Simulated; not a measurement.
**Single-point calculation, with input and output: AlPH2F (part 1 of 2)**

System: AlPH2F (slab, 5 atoms in the cell).
Method: DFT PBE+D3(BJ), scalar-relativistic, plane waves, PAW, spin-polarised.

Figures and captions count atoms from 1; the log counts them from 0 in places.

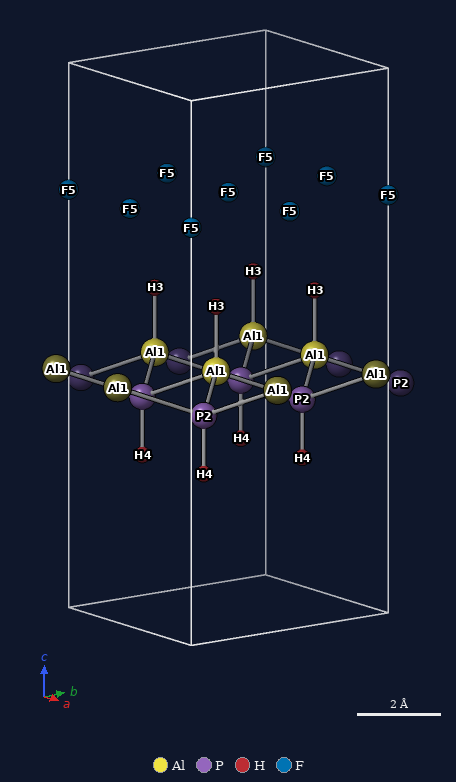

Fig. 1: The structure (ball-and-stick view of the 2 × 2 repeat of the cell, with the vacuum cut short, seen slightly off an axis; neighbours outside the cell are drawn fainter; atoms are numbered from 1 in the order of the input).

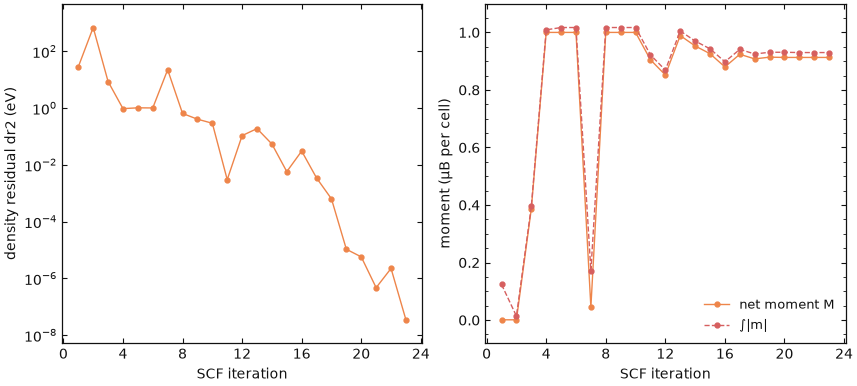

Fig. 2: Convergence of the self-consistent field: density residual dr2 and magnetic moment against the SCF iteration. The residual falls unevenly and jumps up by a factor of two or more 5 times on the way down. The net moment goes from 0.0 to 0.9 μB per cell.

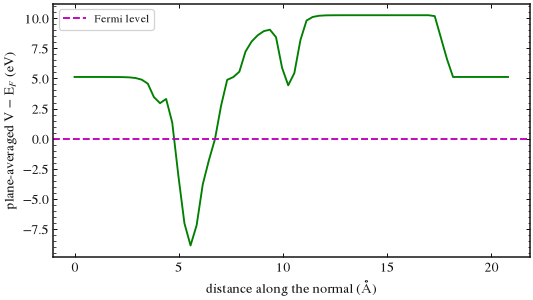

Fig. 3: Plane average of the electrostatic potential energy of an electron across the cell, from the Fermi level. The vacuum level lies 10.25 eV above the Fermi level on the upper side and 5.12 eV on the lower.

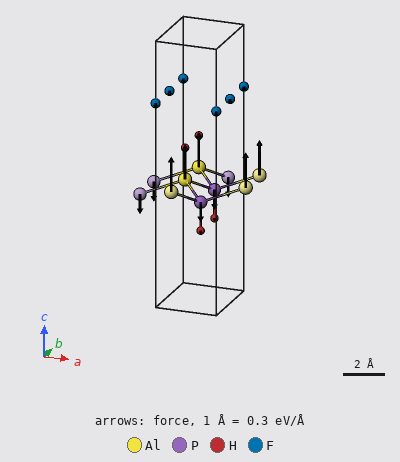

Fig. 4: Forces on the atoms as black arrows (ball-and-stick view of the 1 × 2 repeat of the cell, with the vacuum cut short, seen slightly off an axis; neighbours outside the cell are drawn fainter). The largest act on Al1 (0.53 eV/Å); P2 (0.30 eV/Å). Atoms are counted from 1 in the order of the input and aren't labelled in the picture. The geometry is not a stationary point of this energy.

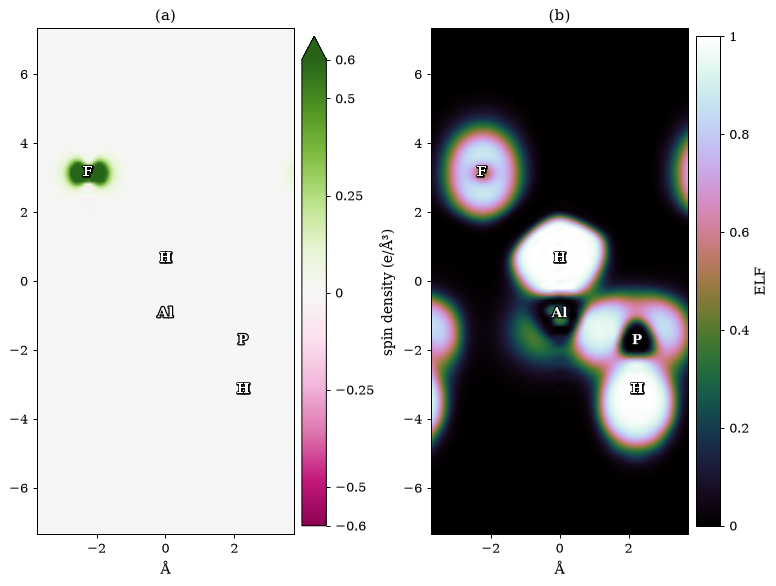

Fig. 5: (a) spin density; (b) electron localisation function on the (110) plane of the calculation cell, a cut from vacuum to vacuum. The section cuts through Al, P, H and F sites. Al–H (1.59 Å): the ELF is about 1 at the midpoint. Al–P (2.39 Å): the ELF peaks at about 0.95 between the atoms, which marks a covalent bond. The spin density sits on F: +0.9 μB in one cell of 5 atoms: a single local moment. The cell of the calculation (5 atoms) carries 0.9 μB net. In a PAW calculation such maps are meaningful between the atoms, not at the nuclei.

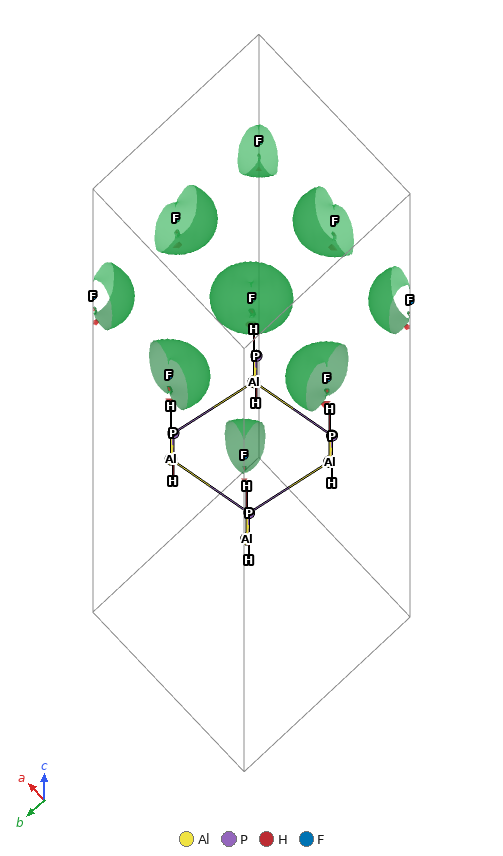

Fig. 6: Isosurfaces of the spin density (up minus down) at +0.03 (green) and −0.03 e/Å³ (red), seen at an oblique angle. Sticks mark near contacts. The spin density sits on F: +0.9 μB in one cell of 5 atoms: a single local moment. The cell of the calculation (5 atoms) carries 0.9 μB net.

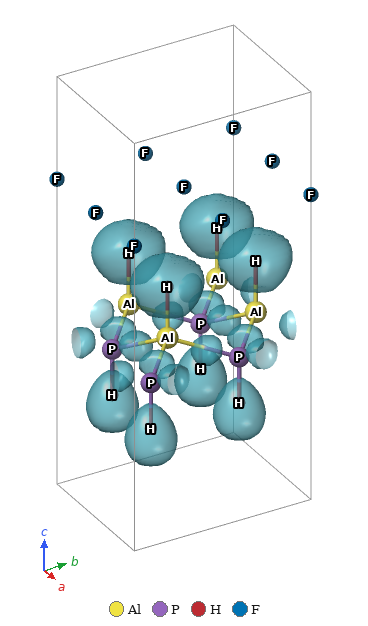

Fig. 7: Isosurface of the ELF at 0.9 (cyan), seen slightly off an axis. Core shells and regions of very low density are left out. Sticks mark near contacts. The ELF exceeds this value in three regions between bonded Al–P atoms (shared pairs) and two regions around hydrogen nuclei, counted in one cell of 5 atoms. Counts are for one cell; the picture repeats the cell along the surface.  Values along the shortest contacts: P–H (1.42 Å): the ELF climbs to about 1 towards the hydrogen (a covalent bond by its length). Al–H (1.59 Å): the ELF is about 1 at the midpoint.

The input that produced these results follows, with the program's output.

### Input
```yaml
crystal:
  lattice:
    - [3.9064434936, 0.0, 0.0]
    - [-1.9532217468, 3.3830793039, 0.0]
    - [0.0, 0.0, 21.100116912]
  atoms:
    - { symbol: Al, position: [0.3333333333, 0.6666666667, 0.2945180986] }
    - { symbol: P, position: [0.6666666667, 0.3333333333, 0.2569888757] }
    - { symbol: H, position: [0.3333333333, 0.6666666667, 0.369671739] }
    - { symbol: H, position: [0.6666666667, 0.3333333333, 0.1895724093] }
    - { symbol: F, position: [1.0, 1.0, 0.4881544948], spin: 1.0 }
basis:
  ecutwfc: 420
kpoints:
  mp_grid: { grid: [9, 9, 1] }
hamiltonian:
  xc: pbe
  dispersion: d3bj
scf:
  occupations: { method: gaussian, width: 0.05 }
output:
  forces: true
  eigenvalues: true
  populations: true
  write_density: true
  write_potential: true
  elf: true
  volumetric_format: npy
magnetization:
  spin_polarized: true
efield:
  axis: 3
  dipole_correction: true
  ramp_width: 0.04
```

Command:
```bash
dft run input.yaml --threads 1 --pin off --max-ram 3072MiB --backend cpu --events-out ev --progress --plain --runs-dir out
```

### Log
```
Engine: dft, x86_64-unknown-linux-gnu
Pseudopotentials: kind: paw
Pseudopotential: Al, paw, valence charge 3, recommended cutoff 420 eV (normal), Al.paw
Pseudopotential: P, paw, valence charge 5, recommended cutoff 420 eV (normal), P.paw
Pseudopotential: H, paw, valence charge 1, recommended cutoff 420 eV (normal), H.paw
Pseudopotential: F, paw, valence charge 7, recommended cutoff 420 eV (normal), F.paw
Functional definition: PBE
  parameter kappa = 0.804
  parameter beta = 0.06672455060314922
  exchange = pbe_x(kappa = kappa, mu = beta*pi^2/3)
  correlation = pbe_c(beta = beta)
Crystal: 5 atoms, lattice volume = 278.855 Å³
Basis set: ecut = 420 eV, 5519 PW (Γ), exchange–correlation on 54×54×288 points (8 copies of the dense FFT grid, shifted against one another)
Bands: 14, of which v1, the nominal top of the filled ones, is band 9 counted from 1 (8 counted from 0)
Symmetry: 6 space group operations
k-points: 12 of 81 (time reversal used)
Non-local potential: Al, projectors of the file, l = 0: 2, l = 1: 2, l = 2: 1
Non-local potential: P, projectors of the file, l = 0: 2, l = 1: 2, l = 2: 2
Non-local potential: H, projectors of the file, l = 0: 2, l = 1: 1
Non-local potential: F, projectors of the file, l = 0: 2, l = 1: 2, l = 2: 1
PAW form: soft (Blöchl's): semilocal exchange-correlation on the pseudo side does not see the compensation charge
PAW one-centre angular grid: Al, 110 points (default); XC on 64 Gauss nodes
PAW one-centre angular grid: P, 110 points (default); XC on 64 Gauss nodes
PAW one-centre angular grid: H, 110 points (default); XC on 64 Gauss nodes
PAW one-centre angular grid: F, 110 points (default); XC on 64 Gauss nodes
Starting moments: Σ|m| = 1 μB on 1 of 5 sites
Initial wavefunctions: pseudopotential atomic-orbital guess
Functional: x = pbe(κ = 0.804, μ = 0.2195149727645171), c = pbe(β = 0.06672455060314922)
```

Timing: the PBE+D3(BJ) single point behind this (5 atoms in its input) took 6.9 s of wall time on one thread of AMD EPYC 9R45 (Zen 5), with a peak memory of 0.54 GiB. The host was shared, and the program was a development build.
